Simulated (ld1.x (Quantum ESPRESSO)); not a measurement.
**V: pseudopotential generation**

Vanadium (V, Z = 23), core [Ne], reference valence 3s2 3p6 3d3 4s0 4p0 (an ion of charge +2), valence charge 13. Level asked for: ultrasoft potential, PBE, scalar-relativistic, made with ld1.x (Quantum ESPRESSO) 7.5.

**Input file**
```
 &input
   title='V', zed=23., rel=1, dft='PBE', iswitch=3,
   config='[Ar] 3d3 4s0 4p0',
   nld=3, rlderiv=2.25, eminld=-8.0, emaxld=5.0, deld=0.04
 /
 &inputp
   pseudotype=3, tm=.true., lloc=-2, rcloc=1.10,
   nlcc=.false.,
   which_augfun='PSQ', rmatch_augfun=1.15,
   file_pseudopw='V.UPF', file_wfcaegen='ae.wfc', file_wfcncgen='nc.wfc', file_beta='beta', file_chi='chi', file_wfcusgen='us.wfc'
 /
6
3S  1  0   2.00   0.00  1.35  1.80  0.0
4S  2  0   0.00   0.00  1.35  1.80  0.0
3P  2  1   6.00   0.00  1.65  2.05  0.0
4P  3  1   0.00   0.00  1.65  2.05  0.0
3D  3  2   3.00   0.00  1.30  1.40  0.0
3D  3  2   0.00   1.40  1.30  1.40  0.0
 &test
   configts(1)='3s2 3p6 3d3 4s0 4p0'
 /
```

Launched with:
```bash
ld1.x < V.in > V.out
```

**The program's output**
```
     Program LD1 v.7.5
     --------------------------- All-electron run ----------------------------

     V
     scalar relativistic calculation

     atomic number is 23.00
     dft =PBE   lsd =0 sic =0 latt =0  beta=0.20 tr2=1.0E-14
     Exchange-correlation= PBE
                           (   1   4   3   4   0   0   0)
     mesh =1181 r(mesh) = 100.93793 a.u. xmin = -7.00 dx = 0.01250
     1 Ry =  13.60569312 eV, c = 137.03599908

     n l     nl                  e(Ry)          e(Ha)          e(eV)
     1 0     1S 1( 2.00)      -395.5335      -197.7668     -5381.5079
     2 0     2S 1( 2.00)       -45.5012       -22.7506      -619.0760
     2 1     2P 1( 6.00)       -38.1920       -19.0960      -519.6282
     3 0     3S 1( 2.00)        -6.3780        -3.1890       -86.7769
     3 1     3P 1( 6.00)        -4.4528        -2.2264       -60.5836
     3 2     3D 1( 3.00)        -1.5668        -0.7834       -21.3170
     4 0     4S 1( 0.00)        -1.3083        -0.6541       -17.8002
     4 1     4P 1( 0.00)        -0.9529        -0.4764       -12.9643

     final scf error:  9.3E-15 reached in  26 iterations

     Etot =   -1896.393595 Ry,    -948.196797 Ha,  -25801.749288 eV

     Ekin =    1914.021255 Ry,     957.010628 Ha,   26041.585827 eV
     Encl =   -4488.353193 Ry,   -2244.176597 Ha,  -61067.156174 eV
     Eh   =     767.480550 Ry,     383.740275 Ha,   10442.104838 eV
     Exc  =     -89.542206 Ry,     -44.771103 Ha,   -1218.283779 eV

     normalization and overlap integrals

     s(1S/1S) =  1.000000  <r> =   0.0664  <r2> =    0.0059  r(max) =   0.0435
     s(2S/2S) =  1.000000  <r> =   0.3082  <r2> =    0.1123  r(max) =   0.2565
     s(2P/2P) =  1.000000  <r> =   0.2740  <r2> =    0.0925  r(max) =   0.2074
     s(3S/3S) =  1.000000  <r> =   0.9487  <r2> =    1.0381  r(max) =   0.8204
     s(3P/3P) =  1.000000  <r> =   1.0152  <r2> =    1.2131  r(max) =   0.8411
     s(3D/3D) =  1.000000  <r> =   1.3211  <r2> =    2.2395  r(max) =   0.8843
     s(4S/4S) =  1.000000  <r> =   2.8030  <r2> =    8.8790  r(max) =   2.4645
     s(4P/4P) =  1.000000  <r> =   3.3061  <r2> =   12.3891  r(max) =   2.8994

     ------------------------ End of All-electron run ------------------------

     --------------------- Generating US pseudopotential ---------------------

      Generating local potential from pseudized AE potential:
      Matching radius rcloc =   1.1000
      Enforcing V''(0)=0 (lloc=-2)

      Local pseudo, rcloc= 1.094 Estimated cut-off energy=    25.99 Ry
      Wfc-us  3S rcutus= 1.803  Estimated cut-off energy=    17.22 Ry
      Wfc-us  4S rcutus= 1.803  Estimated cut-off energy=    35.79 Ry
      Wfc-us  3P rcutus= 2.043  Estimated cut-off energy=    20.86 Ry
      Wfc-us  4P rcutus= 2.043  Estimated cut-off energy=    16.17 Ry
      Wfc-us  3D rcutus= 1.404  Estimated cut-off energy=    57.88 Ry
      Wfc-us  3D rcutus= 1.404  Estimated cut-off energy=    93.54 Ry

     Q pseudized with Bessel functions
     Expected ecutrho=     320.6104 due to l1=  2   l2=  2

 %%%%%%%%%%%%%%%%%%%%%%%%%%%%%%%%%%%%%%%%%%%%%%%%%%%%%%%%%%%%%%%%%%%%%%%%%%%%%%
     Error in routine chargeps (1):
     negative rho
 %%%%%%%%%%%%%%%%%%%%%%%%%%%%%%%%%%%%%%%%%%%%%%%%%%%%%%%%%%%%%%%%%%%%%%%%%%%%%%

     stopping ...
```

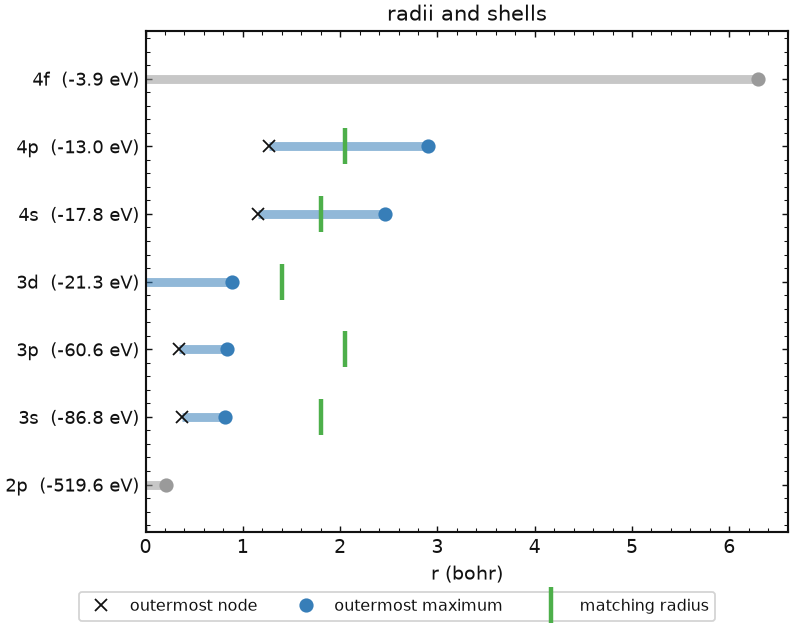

Fig. 1: Outer shells of the all-electron reference atom: each bar runs from the outermost node (or the nucleus) to the outermost maximum of u(r); the tick is the radius chosen for the pseudo-wave. Shells without a tick have no pseudo-wave of their own. Levels, nodes and maxima are from ld1.x, scalar-relativistic.

- Radii against the shells: 3s: 1.80 bohr, outside the maximum; 3p: 2.05 bohr, outside the maximum; 3d: 1.40 bohr, outside the maximum; 4s: 1.80 bohr, between node and maximum; 4p: 2.05 bohr, between node and maximum.

**Outcome**

- outcome: ended with an error
- hardware: 1 CPU thread, shared host

**What went wrong**

The generator stopped with the message “chargeps: negative rho”. In words: the spherical valence density built from the smooth waves and the augmentation charge turned negative at some radius.

Cost: the run behind this lasted 0.1 s of wall time on one thread (processor not recorded).
